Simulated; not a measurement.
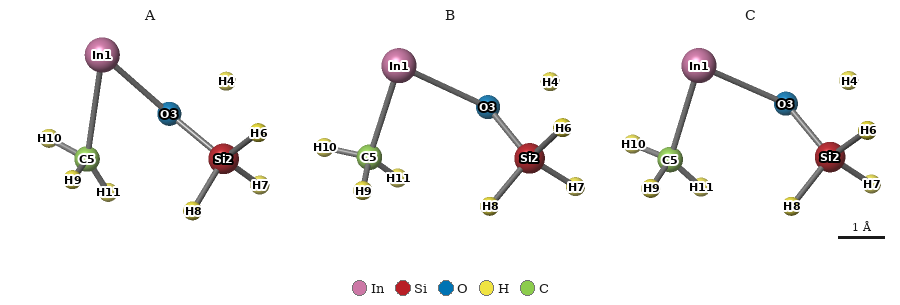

3 geometries from one constrained relaxation of CH7InOSi, in shuffled order. The picture is a ball-and-stick view, seen face on.

The reaction that was planned forms Si2–H4 and breaks In1–Si2, O3–H4 (atoms numbered from 1 in input order).

Theory: RKS PBE0-D4/def2-SVP. Set-up: held fixed: the distance between atoms 2 (Si) and 4 (H), the distance between atoms 1 (In) and 2 (Si), the distance between atoms 3 (O) and 4 (H), counting from 1; force threshold 0.04 eV/Å; at most 150 steps.

Question: Order the frames from highest to lowest energy.

Answer: A, C, B. They are steps 0, 3, 13, at +73.7 kJ/mol, +3.11 kJ/mol relative to the last. The energy falls by 73.7 kJ/mol in 11 accepted moves (13 points after the start). The largest force component left free by the constraints goes from 1.7 to 0.029 eV/Å. The line search rejected the trial steps at points 4, 12 of the run, counted from 0. The forces were under the threshold at step 7 (counted from 0), but the run went on from there. The largest move after the best rigid fit is that of H10, 0.61 Å. Largest moves by element: H 0.61 Å, O 0.52 Å, C 0.40 Å, In 0.26 Å, Si 0.13 Å. Some distances before and after: In1–O3 2.224 → 2.496 Å, In1–C5 2.550 → 2.302 Å, Si2–H7 1.462 → 1.495 Å, Si2–O3 1.662 → 1.690 Å. Among the angles between lasting bonds that change: In1–C5–H11 143.4° → 118.5°, O3–In1–C5 50.9° → 73.2°, In1–C5–H10 85.8° → 103.7°. Among other motions, groups turn about Si2–O3 by about 20°.

Run time: the PBE0-D4/def2-SVP run behind this (11 atoms in its input) took 18 s on 8 threads of Arm Neoverse V1. The command was `dft run in.yaml --threads 8 --pin off --events-out ev --progress --plain --max-ram 19148MiB`. The host was shared with other jobs. The program was a development build.
